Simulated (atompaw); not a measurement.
**Pb: pseudopotential generation**

System: lead (Pb, Z = 82), core [Xe] 4f14, reference valence 5d10 6s2 6p0 (an ion of charge +2), valence charge 14.
Method: PAW (atompaw) potential, PBE, scalar-relativistic, made with atompaw 4.2.0.5.

### The input
```
Pb 82
GGA-PBE scalarrelativistic loggrid 2001 logderivrange -5 5 251
6 6 5 4 0 0
6 1 0
0 0 0
c
c
c
c
c
v
c
c
c
c
v
c
c
v
c
2
2.40 2.30 1.90 1.30
y
0.4
n
y
1
n
y
1.25
n
modrrkj vanderbiltortho besselshape
3 0.5 vpsmatchnc
2.40
2.40
2.40
2.40
2.40
2.40
```

The lines that ask for output files, and the closing END, are left off the end of the input.

Hardware: 1 CPU thread, shared host.

Command:
```bash
atompaw < Pb.input > Pb.log
```

### The program's output
```
 Completed calculations for Pb (AE)

 Exchange-correlation type: GGA, Perdew-Burke-Ernzerhof

 Radial integration grid is logarithmic
 r0 =   8.3947254E-05 h =   6.8836748E-03   n =      2001 rmax =   8.0000000E+01

 Scalar relativistic calculation

 AEatom converged in  33 iterations
   nz     =  82.00
   delta  =       1.703517394497E-14

 All Electron Orbital energies:
  n  l      occupancy      energy
  1  0      2.0000000E+00 -6.4793122E+03
  2  0      2.0000000E+00 -1.1598946E+03
  3  0      2.0000000E+00 -2.7937445E+02
  4  0      2.0000000E+00 -6.4208403E+01
  5  0      2.0000000E+00 -1.1828453E+01
  6  0      2.0000000E+00 -2.0170254E+00
  2  1      6.0000000E+00 -9.9488258E+02
  3  1      6.0000000E+00 -2.3207173E+02
  4  1      6.0000000E+00 -4.8710372E+01
  5  1      6.0000000E+00 -7.5419010E+00
  6  1      0.0000000E+00 -1.2622548E+00
  3  2      1.0000000E+01 -1.8388509E+02
  4  2      1.0000000E+01 -3.0788235E+01
  5  2      1.0000000E+01 -2.7816839E+00
  4  3      1.4000000E+01 -1.1002109E+01

 Total energy
   Total                    :   -41762.34533397616906

 ---
 Completed calculations for Pb (SC)

 Exchange-correlation type: GGA, Perdew-Burke-Ernzerhof

 Radial integration grid is logarithmic
 r0 =   8.3947254E-05 h =   6.8836748E-03   n =      2001 rmax =   8.0000000E+01

 Scalar relativistic calculation

 SCatom converged in   5 iterations
   nz     =  82.00
   delta  =       2.791402831681E-15

 Valence Electron Orbital energies:
  n  l      occupancy      energy
   6  0      2.0000000E+00 -2.0170254E+00
   6  1      0.0000000E+00 -1.2622548E+00
   5  2      1.0000000E+01 -2.7816839E+00

 Total energy
   Total                    :   -41762.34533401707449
   Valence                  :     -868.81127721829625

 PAW parameters:
       lmax =            2
         rc =    2.4065696102938485
        irc =         1492
   rc_shape =    2.3091946229739948
    rc_vloc =    1.9043641891767058
    rc_core =    1.3041164898652742
   Vloc: VPS match (norm-conservation) with l= 3;e=   5.0000E-01
   Projector type: modified RKKJ projectors + Vanderbilt ortho.
   Bessel compensation charge shape zeroed at   2.3092E+00

 Number of basis functions     6
 No.   n  nodes  l      Energy         Cp coeff         Occ
  1    6    5    0   -0.2017025E+01 -0.1836507E+02  0.2000000E+01
  2  999    6    0    0.4000000E+00 -0.2253013E+00  0.0000000E+00
  3    6    4    1   -0.1262255E+01 -0.4543093E+01  0.0000000E+00
  4  999    5    1    0.1000000E+01 -0.1008227E+00  0.0000000E+00
  5    5    2    2   -0.2781684E+01  0.6610349E+02  0.1000000E+02
  6  999    3    2    0.1250000E+01  0.9976668E+02  0.0000000E+00

 Eigenvalues of overlap operator (in the basis of projectors):
    1       -5.30642369E-03
    2       -4.33013132E-03
    3        2.31451797E+00
    4        3.64390626E+01
    5        8.48398576E+02
    6        1.49970032E+11

The overlap operator has at least one negative eigenvalue!
It might be not positive definite...
Program is stopping.
This probably means that your projectors are too similar
or that your PAW basis is incomplete.
Advice: try to change your input parameters (f.i. : reference energies).
```

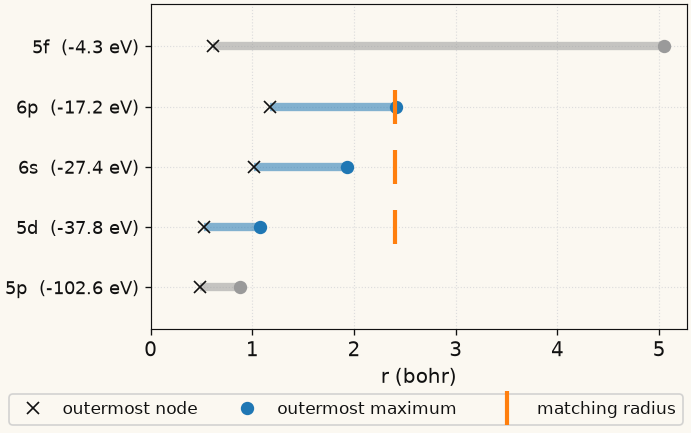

**Figure 1.** Outer shells of the all-electron reference atom: each bar runs from the outermost node (or the nucleus) to the outermost maximum of u(r); the tick is the radius chosen for the pseudo-wave. Shells without a tick have no pseudo-wave of their own. Levels, nodes and maxima are from ld1.x, scalar-relativistic.

- Radii against the shells: 5d: 2.40 bohr, outside the maximum; 6s: 2.40 bohr, outside the maximum; 6p: 2.40 bohr, between node and maximum.

### What the run reported

- outcome: ended with an error
- wall time: 17 s

### What went wrong

The generator stopped with the message “atompaw: The overlap operator has at least one negative eigenvalue!”. In words: the overlap operator built from these waves and projectors is not positive definite.
